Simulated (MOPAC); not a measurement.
# C5H3O5PW (SMILES [O+]#[C][W-6]([PH3+])([C]#[O+])([C]#[O+])([C]#[O+])[C]#[O+]): PM6-D3H4

Wanted: a structure relaxation of C5H3O5PW. 

Program for the calculation: MOPAC 23.2.5.

2 further runs of the same task are left out: 2 set aside as unsound or not needed.

### Step 1. The structure to begin with

The species is C5H3O5PW (15 atoms), meant as a singlet with charge 0. SMILES: `[O+]#[C][W-6]([PH3+])([C]#[O+])([C]#[O+])([C]#[O+])[C]#[O+]`. All atoms were displaced at random from a relaxed shape. The run starts from this shape.

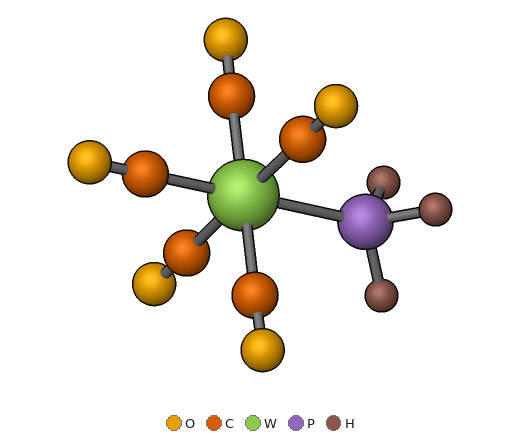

The structure, seen from a chosen angle (oxygen amber, carbon orange, tungsten green, phosphorus purple, hydrogen brown).

### Step 2. A structure relaxation at PM6-D3H4

Input file job.mop:

```
PM6-D3H4 GNORM=0.02 BONDS EF CYCLES=300 DISP MULLIK THREADS=1 AUX(PRECISION=6)
C5H3O5PW charge 0
[O+]#[C][W-6]([PH3+])([C]#[O+])([C]#[O+])([C]#[O+])[C]#[O+]
O      0.722459    -0.696181     3.079848
C      0.633304    -0.502994     1.935736
W      0.429185    -0.167225    -0.052515
P     -1.890982     0.662330     0.280923
C      0.260814     0.200777    -2.090595
O      0.144981     0.410515    -3.197974
C     -0.290417    -2.044365    -0.344246
O     -0.667193    -3.092840    -0.493416
C      1.135519     1.765172     0.187785
O      1.527384     2.842333     0.365776
C      2.320561    -0.804684    -0.348984
O      3.372819    -1.186538    -0.507658
H     -2.166216     2.046913     0.268450
H     -2.925229     0.268233    -0.598482
H     -2.589081     0.349479     1.492020
```

Run with:

```sh
$ mopac job.mop
```

job.out:

```text
MOPAC v23.2.5
PM6-D3H4 CALCULATION RESULTS

 *  PM6-D3H4   - CORRECT DISPERSION AND HYDROGEN BOND TERMS USING THE D3H4 METHOD
 *  EF         - USE EF ROUTINE FOR MINIMUM SEARCH
 *  THREADS=1  - MULTI-THREADING NOT USED
 *  CYCLES=    - DO A MAXIMUM OF 300 STEPS
 *  GNORM      - EXIT WHEN GRADIENT NORM DROPS BELOW 0.020
 *  AUX        - OUTPUT AUXILIARY INFORMATION
 *  DISP       - PRINT DISPERSION AND HYDROGEN BOND ENERGIES
 *  BONDS      - FINAL BOND-ORDER MATRIX TO BE PRINTED
 *  MULLIK     - THE MULLIKEN ANALYSIS TO BE PERFORMED
PM6-D3H4 GNORM=0.02 BONDS EF CYCLES=300 DISP MULLIK THREADS=1 AUX(PRECISION=6)
 C5H3O5PW charge 0
 [O+]#[C][W-6]([PH3+])([C]#[O+])([C]#[O+])([C]#[O+])[C]#[O+]
   ATOM   CHEMICAL          X               Y               Z
  NUMBER   SYMBOL      (ANGSTROMS)     (ANGSTROMS)     (ANGSTROMS)

     1       O          0.72245900  *  -0.69618100  *   3.07984800  *
     2       C          0.63330400  *  -0.50299400  *   1.93573600  *
     3       W          0.42918500  *  -0.16722500  *  -0.05251500  *
     4       P         -1.89098200  *   0.66233000  *   0.28092300  *
     5       C          0.26081400  *   0.20077700  *  -2.09059500  *
     6       O          0.14498100  *   0.41051500  *  -3.19797400  *
[... 7 lines of this table left out ...]
    14       H         -2.92522900  *   0.26823300  *  -0.59848200  *
    15       H         -2.58908100  *   0.34947900  *   1.49202000  *

          CARTESIAN COORDINATES

    NO.       ATOM           X           Y           Z

     1         O          0.7225     -0.6962      3.0798
     2         C          0.6333     -0.5030      1.9357
     3         W          0.4292     -0.1672     -0.0525
     4         P         -1.8910      0.6623      0.2809
     5         C          0.2608      0.2008     -2.0906
     6         O          0.1450      0.4105     -3.1980
[... 7 lines of this table left out ...]
    14         H         -2.9252      0.2682     -0.5985
    15         H         -2.5891      0.3495      1.4920

           Empirical Formula: C5 H3 O5 W P  =    15 atoms

      MOLECULAR POINT GROUP   :   C1

      RHF CALCULATION, NO. OF DOUBLY OCCUPIED LEVELS = 32

          Geometry optimization using EF

          DIAGONAL MATRIX USED AS START HESSIAN

 CYCLE:     1 TIME:   0.027 TIME LEFT:  2.00D  GRAD.:   353.888 HEAT: -214.6234
 CYCLE:     2 TIME:   0.023 TIME LEFT:  2.00D  GRAD.:   130.131 HEAT: -226.5223
 CYCLE:     3 TIME:   0.012 TIME LEFT:  2.00D  GRAD.:   112.744 HEAT: -230.4040
 CYCLE:     4 TIME:   0.023 TIME LEFT:  2.00D  GRAD.:   120.603 HEAT: -231.2096
 CYCLE:     5 TIME:   0.012 TIME LEFT:  2.00D  GRAD.:   104.501 HEAT: -231.8325
 CYCLE:     6 TIME:   0.023 TIME LEFT:  2.00D  GRAD.:    49.133 HEAT: -233.1480
 CYCLE:     7 TIME:   0.020 TIME LEFT:  2.00D  GRAD.:    31.163 HEAT: -233.5179
 CYCLE:     8 TIME:   0.023 TIME LEFT:  2.00D  GRAD.:    16.762 HEAT: -233.6336
 CYCLE:     9 TIME:   0.008 TIME LEFT:  2.00D  GRAD.:     7.888 HEAT: -233.6982
 CYCLE:    10 TIME:   0.023 TIME LEFT:  2.00D  GRAD.:    11.076 HEAT: -233.7142
 CYCLE:    11 TIME:   0.012 TIME LEFT:  2.00D  GRAD.:    12.334 HEAT: -233.7180
 CYCLE:    12 TIME:   0.008 TIME LEFT:  2.00D  GRAD.:     9.926 HEAT: -233.7381
 CYCLE:    13 TIME:   0.012 TIME LEFT:  2.00D  GRAD.:     6.044 HEAT: -233.7499
 CYCLE:    14 TIME:   0.012 TIME LEFT:  2.00D  GRAD.:     6.053 HEAT: -233.7600
 CYCLE:    15 TIME:   0.012 TIME LEFT:  2.00D  GRAD.:     2.933 HEAT: -233.7734
 CYCLE:    16 TIME:   0.008 TIME LEFT:  2.00D  GRAD.:     3.171 HEAT: -233.7850
 CYCLE:    17 TIME:   0.012 TIME LEFT:  2.00D  GRAD.:     2.716 HEAT: -233.7989
 CYCLE:    18 TIME:   0.012 TIME LEFT:  2.00D  GRAD.:     2.075 HEAT: -233.8149
 CYCLE:    19 TIME:   0.012 TIME LEFT:  2.00D  GRAD.:     2.421 HEAT: -233.8218
 CYCLE:    20 TIME:   0.012 TIME LEFT:  2.00D  GRAD.:     2.909 HEAT: -233.8296
 CYCLE:    21 TIME:   0.012 TIME LEFT:  2.00D  GRAD.:     2.080 HEAT: -233.8379
 CYCLE:    22 TIME:   0.008 TIME LEFT:  2.00D  GRAD.:     1.314 HEAT: -233.8460
 CYCLE:    23 TIME:   0.012 TIME LEFT:  2.00D  GRAD.:     0.923 HEAT: -233.8483
 CYCLE:    24 TIME:   0.012 TIME LEFT:  2.00D  GRAD.:     0.487 HEAT: -233.8494
 CYCLE:    25 TIME:   0.012 TIME LEFT:  2.00D  GRAD.:     0.335 HEAT: -233.8497
 CYCLE:    26 TIME:   0.012 TIME LEFT:  2.00D  GRAD.:     0.275 HEAT: -233.8499
 CYCLE:    27 TIME:   0.008 TIME LEFT:  2.00D  GRAD.:     0.262 HEAT: -233.8501
 CYCLE:    28 TIME:   0.012 TIME LEFT:  2.00D  GRAD.:     0.261 HEAT: -233.8502
 CYCLE:    29 TIME:   0.012 TIME LEFT:  2.00D  GRAD.:     0.251 HEAT: -233.8503
 CYCLE:    30 TIME:   0.008 TIME LEFT:  2.00D  GRAD.:     0.229 HEAT: -233.8505
 CYCLE:    31 TIME:   0.012 TIME LEFT:  2.00D  GRAD.:     0.191 HEAT: -233.8505
 CYCLE:    32 TIME:   0.012 TIME LEFT:  2.00D  GRAD.:     0.148 HEAT: -233.8506
 CYCLE:    33 TIME:   0.012 TIME LEFT:  2.00D  GRAD.:     0.123 HEAT: -233.8506
 CYCLE:    34 TIME:   0.008 TIME LEFT:  2.00D  GRAD.:     0.115 HEAT: -233.8506
 CYCLE:    35 TIME:   0.012 TIME LEFT:  2.00D  GRAD.:     0.112 HEAT: -233.8507
 CYCLE:    36 TIME:   0.012 TIME LEFT:  2.00D  GRAD.:     0.107 HEAT: -233.8507
 CYCLE:    37 TIME:   0.012 TIME LEFT:  2.00D  GRAD.:     0.110 HEAT: -233.8507
 CYCLE:    38 TIME:   0.008 TIME LEFT:  2.00D  GRAD.:     0.130 HEAT: -233.8508
 CYCLE:    39 TIME:   0.012 TIME LEFT:  2.00D  GRAD.:     0.151 HEAT: -233.8508
 CYCLE:    40 TIME:   0.012 TIME LEFT:  2.00D  GRAD.:     0.138 HEAT: -233.8508
 CYCLE:    41 TIME:   0.012 TIME LEFT:  2.00D  GRAD.:     0.097 HEAT: -233.8509
 CYCLE:    42 TIME:   0.008 TIME LEFT:  2.00D  GRAD.:     0.131 HEAT: -233.8509
 CYCLE:    43 TIME:   0.012 TIME LEFT:  2.00D  GRAD.:     0.061 HEAT: -233.8509
 CYCLE:    44 TIME:   0.012 TIME LEFT:  2.00D  GRAD.:     0.054 HEAT: -233.8509
 CYCLE:    45 TIME:   0.012 TIME LEFT:  2.00D  GRAD.:     0.053 HEAT: -233.8509
 CYCLE:    46 TIME:   0.008 TIME LEFT:  2.00D  GRAD.:     0.139 HEAT: -233.8509
 CYCLE:    47 TIME:   0.012 TIME LEFT:  2.00D  GRAD.:     0.107 HEAT: -233.8509
 CYCLE:    48 TIME:   0.012 TIME LEFT:  2.00D  GRAD.:     0.126 HEAT: -233.8509
 CYCLE:    49 TIME:   0.012 TIME LEFT:  2.00D  GRAD.:     0.062 HEAT: -233.8510
 CYCLE:    50 TIME:   0.008 TIME LEFT:  2.00D  GRAD.:     0.055 HEAT: -233.8510
 CYCLE:    51 TIME:   0.012 TIME LEFT:  2.00D  GRAD.:     0.051 HEAT: -233.8510
 CYCLE:    52 TIME:   0.012 TIME LEFT:  2.00D  GRAD.:     0.041 HEAT: -233.8510
 CYCLE:    53 TIME:   0.008 TIME LEFT:  2.00D  GRAD.:     0.039 HEAT: -233.8510
 CYCLE:    54 TIME:   0.012 TIME LEFT:  2.00D  GRAD.:     0.047 HEAT: -233.8510
 CYCLE:    55 TIME:   0.012 TIME LEFT:  2.00D  GRAD.:     0.034 HEAT: -233.8510
 CYCLE:    56 TIME:   0.012 TIME LEFT:  2.00D  GRAD.:     0.035 HEAT: -233.8510
 CYCLE:    57 TIME:   0.008 TIME LEFT:  2.00D  GRAD.:     0.027 HEAT: -233.8510
 CYCLE:    58 TIME:   0.012 TIME LEFT:  2.00D  GRAD.:     0.042 HEAT: -233.8510
 CYCLE:    59 TIME:   0.012 TIME LEFT:  2.00D  GRAD.:     0.028 HEAT: -233.8510
 CYCLE:    60 TIME:   0.012 TIME LEFT:  2.00D  GRAD.:     0.024 HEAT: -233.8510
 CYCLE:    61 TIME:   0.008 TIME LEFT:  2.00D  GRAD.:     0.028 HEAT: -233.8510

 HEAT OF FORMATION IS ESSENTIALLY STATIONARY

 -------------------------------------------------------------------------------
 PM6-D3H4 GNORM=0.02 BONDS EF CYCLES=300 DISP MULLIK THREADS=1 AUX(PRECISION=6)
 C5H3O5PW charge 0
 [O+]#[C][W-6]([PH3+])([C]#[O+])([C]#[O+])([C]#[O+])[C]#[O+]

     GEOMETRY OPTIMISED USING EIGENVECTOR FOLLOWING (EF).
     SCF FIELD WAS ACHIEVED

                              PM6-D3H4 CALCULATION

          FINAL HEAT OF FORMATION =       -233.85097 KCAL/MOL =    -978.43245 KJ/MOL

          TOTAL ENERGY            =     -55932.05667 KCAL/MOL = ELECTRONIC ENERGY + CORE-CORE REPULSION
          ENERGY OF ATOMS         =      55700.26638 KCAL/MOL
                              SUM =       -231.79030 KCAL/MOL
          DISPERSION ENERGY       =         -2.76457 KCAL/MOL
          H - H CORRECTION ENERGY =          0.70389 KCAL/MOL
                              SUM =       -233.85097 KCAL/MOL = FINAL HEAT OF FORMATION

          TOTAL ENERGY            =      -2425.44354 EV
          ELECTRONIC ENERGY       =      -9877.87391 EV
          CORE-CORE REPULSION     =       7452.43038 EV
          COSMO AREA              =        214.38 SQUARE ANGSTROMS
          COSMO VOLUME            =        225.97 CUBIC ANGSTROMS

          GRADIENT NORM           =          0.02771          =       0.00715 PER ATOM
          IONIZATION POTENTIAL    =          6.943797 EV
          HOMO LUMO ENERGIES (EV) =         -6.944  0.737
          NO. OF FILLED LEVELS    =         32
          MOLECULAR WEIGHT        =        357.8995         POINT GROUP:  C1

          MOLECULAR DIMENSIONS (Angstroms)

            Atom       Atom       Distance
            H    13    O    12     6.59309
            O     6    O     1     6.49785
            O    10    O     8     6.38776

          SCF CALCULATIONS        =         68

          WALL-CLOCK TIME         =      0.762 SECONDS
          COMPUTATION TIME        =      0.764 SECONDS

   ATOM   CHEMICAL          X               Y               Z
  NUMBER   SYMBOL      (ANGSTROMS)     (ANGSTROMS)     (ANGSTROMS)

     1       O          0.67920264  *  -0.68817377  *   3.13449968  *
     2       C          0.61060947  *  -0.49974790  *   1.96348324  *
     3       W          0.45944896  *  -0.15777689  *  -0.06798624  *
     4       P         -1.92154996  *   0.66475901  *   0.28444688  *
     5       C          0.23871703  *   0.21507879  *  -2.08687949  *
     6       O          0.09565230  *   0.43652500  *  -3.24554903  *
[... 7 lines of this table left out ...]
    14       H         -2.93217057  *   0.22306006  *  -0.67564023  *
    15       H         -2.58518956  *   0.31280533  *   1.53885375  *

                             CARTESIAN COORDINATES

   1    O        0.679202635    -0.688173768     3.134499685
   2    C        0.610609470    -0.499747895     1.963483238
   3    W        0.459448956    -0.157776887    -0.067986243
   4    P       -1.921549957     0.664759009     0.284446881
   5    C        0.238717026     0.215078787    -2.086879493
   6    O        0.095652295     0.436525001    -3.245549033
[... 7 lines of this table left out ...]
  14    H       -2.932170568     0.223060064    -0.675640232
  15    H       -2.585189560     0.312805329     1.538853752

           Empirical Formula: C5 H3 O5 W P  =    15 atoms

      MOLECULAR POINT GROUP   :   C1

                  EIGENVALUES
 -32.24370 -32.10663 -32.10588 -32.01219 -31.61538 -24.33082 -22.67829 -20.75684
 -19.89914 -19.35893 -19.35845 -16.14042 -15.71305 -15.70949 -15.26921 -14.72652
 -14.72065 -14.56508 -14.47393 -14.47301 -14.37087 -14.28827 -14.09198 -14.09184
 -13.06509 -12.91050 -11.43194 -11.43171 -10.98629  -7.12245  -6.94737  -6.94380
   0.73711   0.91128   0.91167   1.00939   1.49139   1.49234   1.58334   2.39361
   2.39472   2.81494   3.00388   3.00617   3.01540   3.43104   3.79008   3.82031
   3.82101   4.75918   5.10307   5.50419   5.50435   6.66401   6.78209   8.59067
 122.31783 122.33114 123.70787 123.71331 123.92040

              NET ATOMIC CHARGES AND DIPOLE CONTRIBUTIONS

  ATOM NO.   TYPE          CHARGE      No. of ELECS.   s-Pop       p-Pop       d-Pop
    1          O          -0.507350        6.5073     1.83593     4.67142
    2          C           0.635415        3.3646     1.37058     1.99400
    3          W          -1.093196        7.0932     0.84384     1.14149     5.10787
    4          P           0.461362        4.5386     1.38952     3.12385     0.02527
    5          C           0.634365        3.3656     1.36932     1.99631
    6          O          -0.508202        6.5082     1.83601     4.67219
[... 7 lines of this table left out ...]
   14          H          -0.009495        1.0095     1.00949
   15          H          -0.009436        1.0094     1.00944
 DIPOLE           X         Y         Z       TOTAL
 POINT-CHG.    -5.963     2.091     0.910     6.384
 HYBRID        -0.483     0.161     0.068     0.514
 SUM           -6.447     2.252     0.978     6.898

          ATOMIC ORBITAL ELECTRON POPULATIONS

     Atom    s        px        py        pz      x^2-y^2     xz        z^2       yz        xy
    1  O   1.83593   1.63845   1.62264   1.41034
    2  C   1.37058   0.58595   0.57481   0.83325
    3  W   0.84384   0.38777   0.37734   0.37638   0.91803   1.25017   0.70686   1.19717   1.03564
    4  P   1.38952   1.15158   0.99449   0.97778   0.00668   0.00874   0.00389   0.00156   0.00441
    5  C   1.36932   0.58922   0.57735   0.82974
    6  O   1.83601   1.63631   1.61995   1.41593
[... 4 lines of this table left out ...]
   11  C   1.34559   0.79576   0.60400   0.58199
   12  O   1.83693   1.43165   1.61558   1.63678
   13  H   1.00943
   14  H   1.00949
   15  H   1.00944

          BONDING CONTRIBUTION OF EACH M.O.

  1.3447  1.3264  1.3264  1.3304  1.3089  1.3638  1.5956  0.8161  0.8100  0.6362
  0.6361  0.9185  1.8531  1.8571  1.4402  1.4749  1.4795  1.2475  1.2539  1.2561
  1.1863  1.1966  1.1832  1.1832  1.3134  1.4616  1.3857  1.3857  1.5437  1.5126
  1.4883  1.4892 -1.6998 -1.6420 -1.6420 -1.6395 -1.6195 -1.6194 -1.5813 -1.6057
 -1.6052 -1.2009 -1.5265 -1.4555 -2.0539 -1.8331 -2.0869 -1.9548 -1.9536 -1.8941
 -1.8819 -1.8134 -1.8134 -1.7547 -1.7530 -1.8899 -0.0082 -0.0082 -0.0279 -0.0282
 -0.0127

            (VALENCIES)   BOND ORDERS

     1  O     (2.161)     2  C 1.954     3  W 0.105     5  C 0.026    11  C 0.015     6  O 0.013     9  C 0.012
                          7  C 0.012

     2  C     (3.334)     1  O 1.954     3  W 1.169     5  C 0.053    11  C 0.027     6  O 0.026     9  C 0.022
                          7  C 0.022    12  O 0.016     8  O 0.012    10  O 0.012     4  P 0.011

     3  W     (7.329)    11  C 1.226     7  C 1.174     5  C 1.173     2  C 1.169     9  C 1.169     4  P 0.831
                         12  O 0.112     8  O 0.106     6  O 0.106     1  O 0.105    10  O 0.105    13  H 0.017
                         15  H 0.017    14  H 0.017
[... 6 lines of this table left out ...]

     6  O     (2.160)     5  C 1.952     3  W 0.106     2  C 0.026    11  C 0.015     1  O 0.013     7  C 0.012
                          9  C 0.012

     7  C     (3.338)     8  O 1.952     3  W 1.174     9  C 0.053    11  C 0.027    10  O 0.026     2  C 0.022
                          5  C 0.022    12  O 0.016     6  O 0.012     1  O 0.012     4  P 0.012

     8  O     (2.160)     7  C 1.952     3  W 0.106     9  C 0.026    11  C 0.015    10  O 0.013     2  C 0.012
                          5  C 0.012

     9  C     (3.334)    10  O 1.954     3  W 1.169     7  C 0.053    11  C 0.027     8  O 0.026     2  C 0.022
                          5  C 0.022    12  O 0.016     6  O 0.012     1  O 0.012     4  P 0.011

    10  O     (2.161)     9  C 1.954     3  W 0.105     7  C 0.026    11  C 0.015     8  O 0.013     2  C 0.012
                          5  C 0.012

    11  C     (3.367)    12  O 1.931     3  W 1.226     7  C 0.027     5  C 0.027     2  C 0.027     9  C 0.027
                          4  P 0.024     8  O 0.015     6  O 0.015     1  O 0.015    10  O 0.015

    12  O     (2.144)    11  C 1.931     3  W 0.112     7  C 0.016     5  C 0.016     2  C 0.016     9  C 0.016

    13  H     (1.000)     4  P 0.951     3  W 0.017

    14  H     (1.000)     4  P 0.951     3  W 0.017

    15  H     (1.000)     4  P 0.951     3  W 0.017

           MULLIKEN POPULATION ANALYSIS

        MULLIKEN POPULATIONS AND CHARGES

      NO.  ATOM   POPULATION      CHARGE
        1    O     6.553357     -0.553357
        2    C     3.534935      0.465065
        3    W     5.990414      0.009586
        4    P     4.163381      0.836619
        5    C     3.537560      0.462440
        6    O     6.554180     -0.554180
[... 7 lines of this table left out ...]
       14    H     1.145606     -0.145606
       15    H     1.145975     -0.145975

          Chemical-Potential Equalization

          Energy                    =                  NaN   kcal/mol
          Pot(1)                    =                  NaN   eV
          Dipole correction(1)      =                  NaN   au

 *                    *
 * JOB ENDED NORMALLY *
 *                    *

 TOTAL JOB TIME:             0.77 SECONDS

 == MOPAC DONE ==
```

Wall time 0.81 s (1 thread of Arm Neoverse N1, shared host).

Steps, from the record of the run:

```
step  energy from the first frame kept (eV)  largest force (eV/Å)
   0                                 0.0000                6.9668
   3                                -0.7192                2.6726
   6                                -0.8193                0.6385
   9                                -0.8279                0.2666
  12                                -0.8294                0.1482
  15                                -0.8309                0.0548
  18                                -0.8325                0.0551
  21                                -0.8336                0.0264
  24                                -0.8337                0.0071
  27                                -0.8338                0.0060
  30                                -0.8338                0.0036
  33                                -0.8338                0.0023
  36                                -0.8338                0.0028
  39                                -0.8338                0.0026
  42                                -0.8338                0.0011
  45                                -0.8338                0.0022
  48                                -0.8338                0.0011
  51                                -0.8338                0.0009
  54                                -0.8338                0.0006
  57                                -0.8338                0.0009
  60                                -0.8338                0.0005
```

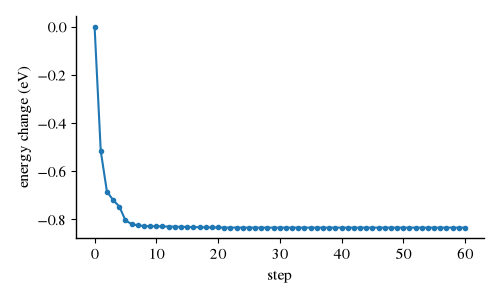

Energy along the run.

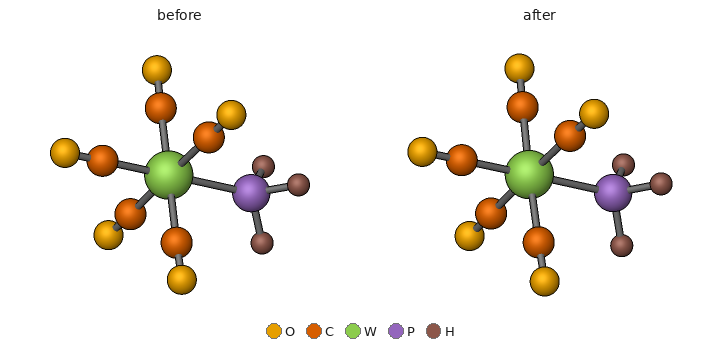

Before and after, at one scale.

After the run. Bond lengths: O1–C2 1.188 Å, C2–W3 2.066 Å, W3–P4 2.544 Å, W3–C5 2.065 Å, C5–O6 1.188 Å, W3–C7 2.065 Å, C7–O8 1.188 Å, W3–C9 2.066 Å, C9–O10 1.188 Å, W3–C11 2.045 Å, C11–O12 1.190 Å, P4–H13 1.462 Å, P4–H14 1.462 Å, P4–H15 1.462 Å. Some angles: O1–C2–W3 179.0°, C2–W3–P4 89.2°, C2–W3–C5 177.9°, C2–W3–C7 90.0°, C2–W3–C9 89.8°, C2–W3–C11 91.0°, P4–W3–C5 88.7°, P4–W3–C7 88.6°, P4–W3–C9 89.3°, P4–W3–C11 179.6°.

### Step 3. Results

At PM6-D3H4:

| quantity | value |
| --- | --- |
| total energy at the end | -89.13341 Eh |
| dipole moment | 6.90 D |
| HOMO energy | -6.94 eV |
| LUMO energy | 0.74 eV |
| HOMO–LUMO gap | 7.68 eV |
| dispersion energy | -11.57 kJ/mol |
| heat of formation | -233.9 kcal/mol |

In words: At the final geometry: Bond lengths: O1–C2 1.188 Å, C2–W3 2.066 Å, W3–P4 2.544 Å, W3–C5 2.065 Å, C5–O6 1.188 Å, W3–C7 2.065 Å, C7–O8 1.188 Å, W3–C9 2.066 Å, C9–O10 1.188 Å, W3–C11 2.045 Å, C11–O12 1.190 Å, P4–H13 1.462 Å, P4–H14 1.462 Å, P4–H15 1.462 Å. Some angles: O1–C2–W3 179.0°, C2–W3–P4 89.2°, C2–W3–C5 177.9°, C2–W3–C7 90.0°, C2–W3–C9 89.8°, C2–W3–C11 91.0°, P4–W3–C5 88.7°, P4–W3–C7 88.6°, P4–W3–C9 89.3°, P4–W3–C11 179.6°. The optimisation took 60 steps and changed the energy by -0.834 eV.
